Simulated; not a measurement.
Run report: CH4AlClO, geometry relaxation

System: CH4AlClO.
Method: RKS PBE/def2-SVP.

It belongs to a series of runs on one base structure; here: end point A relaxed.

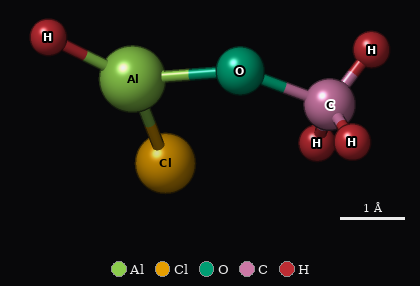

**Figure 1.** The starting structure (ball-and-stick view, seen at a tilt). Sticks mark near contacts.

Input
```yaml
crystal:
  periodic: [false, false, false]
  atoms:
    - { symbol: Al, position_ang: [-1.013998, -1.18375, 0.891979] }
    - { symbol: Cl, position_ang: [1.01235, -1.253008, 1.75402] }
    - { symbol: O, position_ang: [-0.635621, 0.096069, -0.351795] }
    - { symbol: C, position_ang: [0.56572, 0.945496, -0.807433] }
    - { symbol: H, position_ang: [1.351604, 0.599533, -0.123876] }
    - { symbol: H, position_ang: [-2.36948, -1.927725, 1.175426] }
    - { symbol: H, position_ang: [0.310969, 2.013222, -0.671042] }
    - { symbol: H, position_ang: [0.778556, 0.710363, -1.867179] }
basis:
  gaussian: { orbitals: def2-SVP }
hamiltonian:
  xc: pbe
relax:
  f_tol: 0.03
  max_steps: 50
```

Run on 2 threads of AMD EPYC (Zen 3), 16 GiB of memory available, shared host.

Command:
```bash
dft run input.yaml --threads 2 --pin off --max-ram 3072MiB --backend cpu --events-out ev --progress --plain --runs-dir out
```

The program's output
```
The last accepted step is kept in [file] (removed where the run ends without a failure and the disk answers)
Engine: dft, x86_64-unknown-linux-gnu
Functional definition: PBE
  parameter kappa = 0.804
  parameter beta = 0.06672455060314922
  exchange = pbe_x(kappa = kappa, mu = beta*pi^2/3)
  correlation = pbe_c(beta = beta)
921 factors; their error is unknown
mean field evaluation 1: about -22242.4889 eV, gradient 5.6e1 eV
mean field evaluation 2: about -22106.5738 eV, gradient 1.9e2 eV
mean field evaluation 4: about -22249.0577 eV, gradient 1.7e1 eV
mean field evaluation 8: about -22249.7159 eV, gradient 2.1e-1 eV
mean field evaluation 16: about -22249.6700 eV, gradient 1.4e-4 eV
mean field -22249.66999292 eV, -817.6602908718 hartree, gradient 3.0e-5 eV, S^2 0.000000; 0 other end points of the search recorded, 0 dependent functions left out
the calculation of the forces begins
reference -22249.67003099 eV, -817.6602922707 hartree; 24, 24 occupied and 60, 60 virtual orbitals, 921 factors
relax step   1: F+E_penalty+E_count = -22249.66999292 eV  Δ(F+E_penalty+E_count) = +0.000e0 eV  max|allowed force component| = 2.557e0 eV/Å  Δτ_max = 0.0000 Å  (27 SCF iters, accepted)
these checks for a lower state are left out or cut short: starts, cluster_reference, orbital_swaps, neighbouring_geometries, increment
921 factors; their error is unknown
mean field -22250.33608154 eV, -817.6847691772 hartree, gradient 1.7e-5 eV, S^2 0.000000; 0 other end points of the search recorded, 0 dependent functions left out
the calculation of the forces begins
reference -22250.33611888 eV, -817.6847705494 hartree; 24, 24 occupied and 60, 60 virtual orbitals, 921 factors
relax step   2: F+E_penalty+E_count = -22250.33608154 eV  Δ(F+E_penalty+E_count) = -6.661e-1 eV  max|allowed force component| = 1.655e0 eV/Å  Δτ_max = 0.1983 Å  (33 SCF iters, accepted)
these checks for a lower state are left out or cut short: starts, cluster_reference, orbital_swaps, neighbouring_geometries, increment
921 factors; their error is unknown
mean field evaluation 32: about -22250.4847 eV, gradient 2.5e-5 eV
mean field -22250.48467600 eV, -817.6902299228 hartree, gradient 2.5e-5 eV, S^2 0.000000; 0 other end points of the search recorded, 0 dependent functions left out
the calculation of the forces begins
reference -22250.48471250 eV, -817.6902312641 hartree; 24, 24 occupied and 60, 60 virtual orbitals, 921 factors
relax step   3: F+E_penalty+E_count = -22250.48467600 eV  Δ(F+E_penalty+E_count) = -1.486e-1 eV  max|allowed force component| = 5.868e-1 eV/Å  Δτ_max = 0.0876 Å  (27 SCF iters, accepted)
these checks for a lower state are left out or cut short: starts, cluster_reference, orbital_swaps, neighbouring_geometries, increment
921 factors; their error is unknown
mean field -22250.51599006 eV, -817.6913806933 hartree, gradient 2.0e-5 eV, S^2 0.000000; 0 other end points of the search recorded, 0 dependent functions left out
the calculation of the forces begins
reference -22250.51602626 eV, -817.6913820235 hartree; 24, 24 occupied and 60, 60 virtual orbitals, 921 factors
relax step   4: F+E_penalty+E_count = -22250.51599006 eV  Δ(F+E_penalty+E_count) = -3.131e-2 eV  max|allowed force component| = 3.175e-1 eV/Å  Δτ_max = 0.0906 Å  (27 SCF iters, accepted)
these checks for a lower state are left out or cut short: starts, cluster_reference, orbital_swaps, neighbouring_geometries, increment
921 factors; their error is unknown
mean field -22250.53441100 eV, -817.6920576503 hartree, gradient 2.4e-5 eV, S^2 0.000000; 0 other end points of the search recorded, 0 dependent functions left out
the calculation of the forces begins
reference -22250.53444725 eV, -817.6920589826 hartree; 24, 24 occupied and 60, 60 virtual orbitals, 921 factors
relax step   5: F+E_penalty+E_count = -22250.53441100 eV  Δ(F+E_penalty+E_count) = -1.842e-2 eV  max|allowed force component| = 1.334e-1 eV/Å  Δτ_max = 0.0983 Å  (27 SCF iters, accepted)
these checks for a lower state are left out or cut short: starts, cluster_reference, orbital_swaps, neighbouring_geometries, increment
921 factors; their error is unknown
mean field -22250.53943154 eV, -817.6922421518 hartree, gradient 1.6e-5 eV, S^2 0.000000; 0 other end points of the search recorded, 0 dependent functions left out
the calculation of the forces begins
reference -22250.53946779 eV, -817.6922434839 hartree; 24, 24 occupied and 60, 60 virtual orbitals, 921 factors
relax step   6: F+E_penalty+E_count = -22250.53943154 eV  Δ(F+E_penalty+E_count) = -5.021e-3 eV  max|allowed force component| = 5.303e-2 eV/Å  Δτ_max = 0.0532 Å  (27 SCF iters, accepted)
these checks for a lower state are left out or cut short: starts, cluster_reference, orbital_swaps, neighbouring_geometries, increment
921 factors; their error is unknown
mean field -22250.54116313 eV, -817.6923057866 hartree, gradient 1.8e-5 eV, S^2 0.000000; 0 other end points of the search recorded, 0 dependent functions left out
the calculation of the forces begins
reference -22250.54119939 eV, -817.6923071192 hartree; 24, 24 occupied and 60, 60 virtual orbitals, 921 factors
relax step   7: F+E_penalty+E_count = -22250.54116313 eV  Δ(F+E_penalty+E_count) = -1.732e-3 eV  max|allowed force component| = 1.243e-2 eV/Å  Δτ_max = 0.0604 Å  (27 SCF iters, accepted)
921 factors; their error is unknown
mean field evaluation 64: about -22243.4309 eV, gradient 5.7e1 eV
```

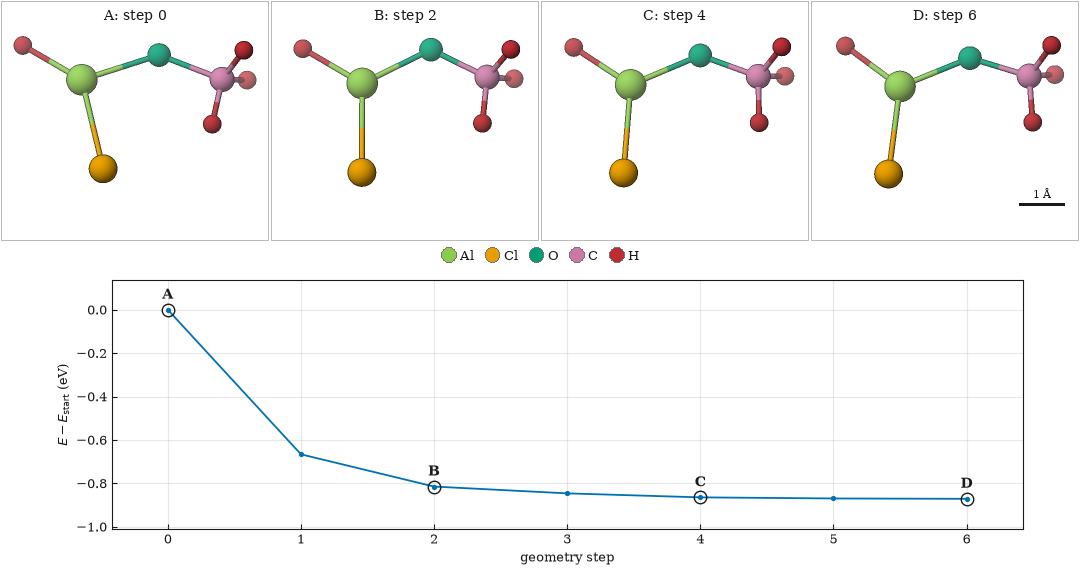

**Figure 2.** Frames of the relaxation (ball-and-stick view, seen at a tilt) above the curves, on which the letters mark them (the first geometry is step 0 here and step 1 in the log).

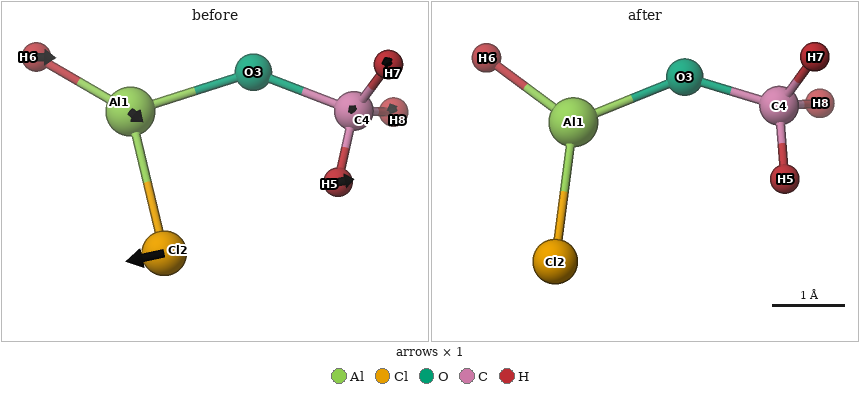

**Figure 3.** Before (left) and after (right) the relaxation, at one scale (ball-and-stick view, seen at a tilt). The black arrows give the displacements, at true length. The energy falls by 0.871 eV in 6 geometry steps. The largest force component goes from 2.6 to 0.012 eV/Å. The atom that moves furthest after the best rigid fit is Cl2 (0.56 Å). Largest moves by element: Cl 0.56 Å, H 0.28 Å, Al 0.25 Å, C 0.10 Å, O 0.08 Å. Among the contacts that change: O3–C4 1.540 → 1.405 Å, Al1–O3 1.824 → 1.703 Å, Al1–Cl2 2.203 → 2.118 Å, C4–H5 1.098 → 1.114 Å. Among the angles that change: Cl2–Al1–O3 95.6° → 119.7°, Cl2–Al1–H6 135.0° → 122.1°, O3–C4–H5 101.6° → 113.0°. (Atoms are counted from 1 in the order of the input.)

```
mean field -22250.54116313 eV, -817.6923057866 hartree, gradient 1.8e-5 eV, S^2 0.000000; 1 other end points of the search recorded, 0 dependent functions left out
the calculation of the forces begins
reference -22250.54119939 eV, -817.6923071192 hartree; 24, 24 occupied and 60, 60 virtual orbitals, 921 factors
Total energy: -22250.54119939 eV, -817.6923071192 hartree
Atom 0 at    -0.782793    -1.090035     0.881570 Å, force    -0.008913    -0.012434     0.004080 eV/Å
Atom 1 at     0.847578    -1.644359     2.115424 Å, force    -0.001248     0.000187     0.001106 eV/Å
Atom 2 at    -0.565309     0.094401    -0.322530 Å, force     0.001255    -0.000941     0.003898 eV/Å
Atom 3 at     0.462898     0.915093    -0.814529 Å, force     0.008321     0.011228    -0.008563 eV/Å
Atom 4 at     1.429003     0.769699    -0.279119 Å, force     0.004988     0.001236     0.000223 eV/Å
Atom 5 at    -2.210317    -1.742897     1.035045 Å, force     0.002744     0.003421    -0.000543 eV/Å
Atom 6 at     0.180523     1.987819    -0.721212 Å, force    -0.001683    -0.007044    -0.005171 eV/Å
Atom 7 at     0.638517     0.710478    -1.894551 Å, force    -0.005464     0.004346     0.004970 eV/Å
Dipole moment:     0.025924     0.157270    -0.159342 e Å
```

Trajectory as extended XYZ (Å, eV, eV/Å), 7 frames, from step=1 to step=7
```
8
Properties=species:S:1:pos:R:3:forces:R:3 step=1 energy=-22249.66999
Al   -1.0140   -1.1838    0.8920    2.5568   2.4215  -1.6370
Cl    1.0124   -1.2530    1.7540   -0.8494  -0.5927   0.3140
O    -0.6356    0.0961   -0.3518    0.0093   0.0039  -0.0001
C     0.5657    0.9455   -0.8074   -2.4031  -2.1850   1.4358
H     1.3516    0.5995   -0.1239    0.7001   0.3540  -0.1105
H    -2.3695   -1.9277    1.1754   -0.0011   0.0040  -0.0056
H     0.3110    2.0132   -0.6710   -0.0069   0.0000   0.0044
H     0.7786    0.7104   -1.8672   -0.0055  -0.0056  -0.0010
8
Properties=species:S:1:pos:R:3:forces:R:3 step=2 energy=-22250.33608
Al   -0.8873   -1.0866    0.8359    1.0094   0.9731  -0.6654
Cl    0.9969   -1.3898    1.8967   -0.7685  -0.0497  -0.2442
O    -0.7251    0.1408   -0.4351    0.9859  -0.1393   0.5352
C     0.5019    0.9038   -0.7870   -1.6552  -1.0566   0.5031
H     1.3400    0.6008   -0.1297    0.1553   0.0981  -0.0455
H    -2.2516   -1.8439    1.1298    0.1377   0.0881  -0.0426
H     0.2814    1.9823   -0.6634    0.0653   0.0510  -0.0129
H     0.7439    0.6928   -1.8472    0.0702   0.0353  -0.0275
8
Properties=species:S:1:pos:R:3:forces:R:3 step=3 energy=-22250.48468
Al   -0.8225   -1.0431    0.8139    0.1521   0.1707  -0.1267
Cl    0.9605   -1.4386    1.9357   -0.3082   0.0297  -0.1518
O    -0.7229    0.1484   -0.4423    0.4534  -0.2780   0.4784
C     0.4638    0.8775   -0.7732   -0.5868  -0.1548  -0.0598
H     1.3362    0.6066   -0.1376   -0.0003   0.0178  -0.0195
H    -2.1897   -1.7915    1.0966    0.0706   0.0543  -0.0317
H     0.2575    1.9616   -0.6578    0.1060   0.0908  -0.0346
H     0.7172    0.6793   -1.8352    0.1132   0.0694  -0.0544
8
Properties=species:S:1:pos:R:3:forces:R:3 step=4 energy=-22250.51599
Al   -0.7919   -1.0605    0.8446   -0.0437   0.0419  -0.0617
Cl    0.9421   -1.5020    1.9978   -0.1594   0.0140  -0.0773
O    -0.6838    0.1214   -0.3976    0.3175  -0.0463   0.1735
C     0.4484    0.8823   -0.7845   -0.1965  -0.0650  -0.0064
H     1.3537    0.6535   -0.1821    0.0675  -0.0216   0.0498
H    -2.1975   -1.7496    1.0478    0.0410  -0.0374   0.0562
H     0.2360    1.9652   -0.6774   -0.0351   0.1185  -0.0108
H     0.6931    0.6899   -1.8486    0.0088  -0.0042  -0.1232
8
Properties=species:S:1:pos:R:3:forces:R:3 step=5 energy=-22250.53441
Al   -0.8096   -1.0728    0.8534    0.1203  -0.0549   0.0966
Cl    0.8804   -1.5644    2.0421   -0.0586   0.0008  -0.0208
O    -0.6155    0.1111   -0.3587   -0.0475  -0.0247   0.0096
C     0.4607    0.9005   -0.7996    0.0785   0.1334  -0.1133
H     1.4002    0.7112   -0.2279   -0.0392   0.0184  -0.0354
H    -2.2031   -1.7752    1.0709   -0.0367   0.0272  -0.0398
H     0.2145    1.9857   -0.7014    0.0181  -0.1230  -0.0159
H     0.6726    0.7039   -1.8787   -0.0350   0.0227   0.1190
8
Properties=species:S:1:pos:R:3:forces:R:3 step=6 energy=-22250.53943
Al   -0.7939   -1.0854    0.8702    0.0065  -0.0066   0.0137
Cl    0.8679   -1.6015    2.0780   -0.0041  -0.0183   0.0172
O    -0.5915    0.0999   -0.3376    0.0300   0.0283  -0.0196
C     0.4613    0.9067   -0.8058    0.0347   0.0453  -0.0385
H     1.4166    0.7410   -0.2535   -0.0466   0.0069  -0.0250
H    -2.2110   -1.7544    1.0472    0.0015   0.0049  -0.0060
H     0.1970    1.9855   -0.7127   -0.0033  -0.0530   0.0089
H     0.6538    0.7084   -1.8857   -0.0186  -0.0075   0.0495
8
Properties=species:S:1:pos:R:3:forces:R:3 step=7 energy=-22250.54116
Al   -0.7828   -1.0900    0.8816   -0.0089  -0.0124   0.0041
Cl    0.8476   -1.6444    2.1154   -0.0012   0.0002   0.0011
O    -0.5653    0.0944   -0.3225    0.0013  -0.0009   0.0039
C     0.4629    0.9151   -0.8145    0.0083   0.0112  -0.0086
H     1.4290    0.7697   -0.2791    0.0050   0.0012   0.0002
H    -2.2103   -1.7429    1.0350    0.0027   0.0034  -0.0005
H     0.1805    1.9878   -0.7212   -0.0017  -0.0070  -0.0052
H     0.6385    0.7105   -1.8946   -0.0055   0.0043   0.0050
```

Results in brief

- outcome: converged
- total energy: −22250.5412 eV
- mean-field energy: −22250.5412 eV
- largest force (length of the vector) at the end: 0.016 eV/Å
- wall time: 14 s (CPU time 25 s)
- peak memory: 0.16 GiB
